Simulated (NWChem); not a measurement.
**Energy and gradient calculation, with input and output: C3H5FGe**

C3H5FGe, computed with HF/STO-3G, RHF (NWChem 7.3.0).

The geometry comes from this level: PBE0-D4/def2-TZVP.

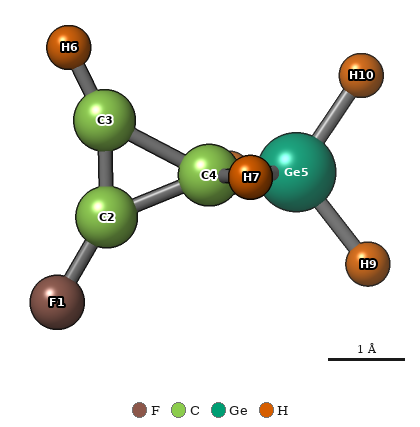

**Figure 1.** The input geometry (ball-and-stick view, seen at a tilt; atoms are numbered from 1 in the order of the input). Sticks mark near contacts.

## Input
```python
from ase.io import read
from ase.calculators.nwchem import NWChem

molecule = read('run.xyz')

calc = NWChem(
    label='run',
    theory='scf',
    memory='2200 mb',
    basis='STO-3G',
    basispar='spherical bse',
    scf={'nopen': '0', 'rhf': None, 'thresh': '1e-08', 'maxiter': '80'},
)
molecule.calc = calc

forces = molecule.get_forces()
e = molecule.get_potential_energy()
print(f"E = {e:.6f} eV")
print("forces (eV/A):")
for s, f in zip(molecule.symbols, forces):
    print(f"{s:2s} {f[0]:10.5f} {f[1]:10.5f} {f[2]:10.5f}")
print("dipole (e A):", molecule.get_dipole_moment().round(4))
```

## File run.xyz
```
10

F     -1.457900    -1.607500     1.558500
C     -0.617800    -1.313700     0.604300
C      0.462800    -1.586100    -0.020400
C     -0.367000    -0.337800    -0.458200
Ge     0.276900     1.479000    -0.094600
H      1.359200    -2.142900    -0.219500
H     -0.947900    -0.429600    -1.381300
H      1.029300     1.470500     1.248000
H     -0.890500     2.481100    -0.023600
H      1.235900     1.935900    -1.210200
```

## File run.nwi
```
title "run"

permanent_dir run

scratch_dir run

start run

geometry units angstrom nocenter noautosym noautoz
  F  -1.4579000000000000e+00 -1.6074999999999999e+00 1.5585000000000000e+00
  C  -6.1780000000000002e-01 -1.3137000000000001e+00 6.0429999999999995e-01
  C  4.6279999999999999e-01 -1.5861000000000001e+00 -2.0400000000000001e-02
  C  -3.6699999999999999e-01 -3.3779999999999999e-01 -4.5820000000000000e-01
  Ge 2.7689999999999998e-01 1.4790000000000001e+00 -9.4600000000000004e-02
  H  1.3592000000000000e+00 -2.1429000000000000e+00 -2.1950000000000000e-01
  H  -9.4789999999999996e-01 -4.2959999999999998e-01 -1.3813000000000000e+00
  H  1.0293000000000001e+00 1.4704999999999999e+00 1.2480000000000000e+00
  H  -8.9049999999999996e-01 2.4811000000000001e+00 -2.3599999999999999e-02
  H  1.2359000000000000e+00 1.9359000000000000e+00 -1.2101999999999999e+00
end

memory 2200 mb

basis spherical bse noprint
   * library STO-3G
end

scf
  nopen 0
  rhf
  thresh 1e-08
  maxiter 80
end

task scf gradient
```

Hardware: 1 thread of Intel Xeon (Granite Rapids), 16 GiB of memory available, shared host.

Run as:
```bash
export ASE_NWCHEM_COMMAND="nwchem PREFIX.nwi > PREFIX.nwo"
python run.py
```

## Output
```
E = -61628.136353 eV
forces (eV/A):
F    -1.18759   -0.42459    1.34839
C     0.96709   -0.79344   -0.30956
C    -0.85484    1.23865   -0.57978
C     1.44681    0.89665   -0.58061
Ge    0.41312    1.20127    0.14516
H    -0.12331   -0.04731    0.10840
H     0.08917   -0.10058    0.23886
H    -1.01430    0.04335   -1.79859
H     1.54292   -1.37821   -0.07245
H    -1.27902   -0.63578    1.50019
dipole (e A): [ 0.1012 -0.0202 -0.0728]
```

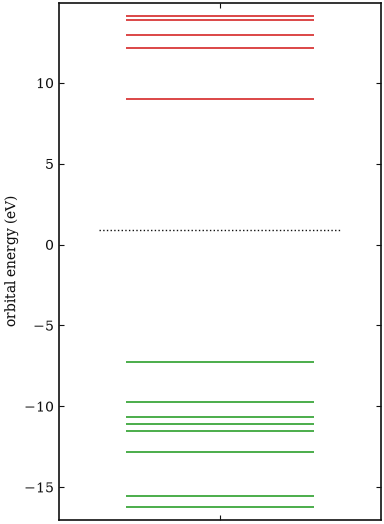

**Figure 2.** Orbital energies near the frontier; the dotted line parts filled from empty levels, and levels within 0.02 eV of each other stand side by side. Highest filled −7.24 eV, lowest empty 9.00 eV, 16.24 eV apart.

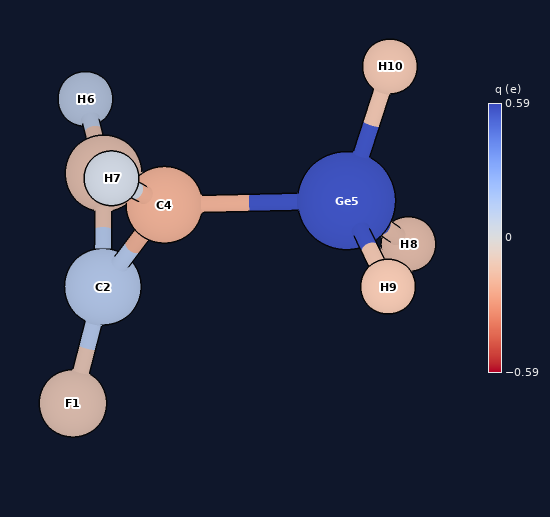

**Figure 3.** Mulliken charges, as the colour of each atom (ball-and-stick view, seen at a tilt; atoms are numbered from 1 in the order of the input). By element: F −0.11, C −0.20 to +0.12, Ge +0.56 and H −0.13 to +0.09 e.

## Summary

| quantity | value |
| --- | --- |
| outcome | converged |
| total energy | −2264.792256 hartree |
| basis functions | 43 |
| largest force | 2.071 eV/Å |
| HOMO | −7.24 eV |
| LUMO | 9.00 eV |
| dipole moment | 0.61 D |
| wall time | 5.7 s |
| peak memory | 0.093 GiB |
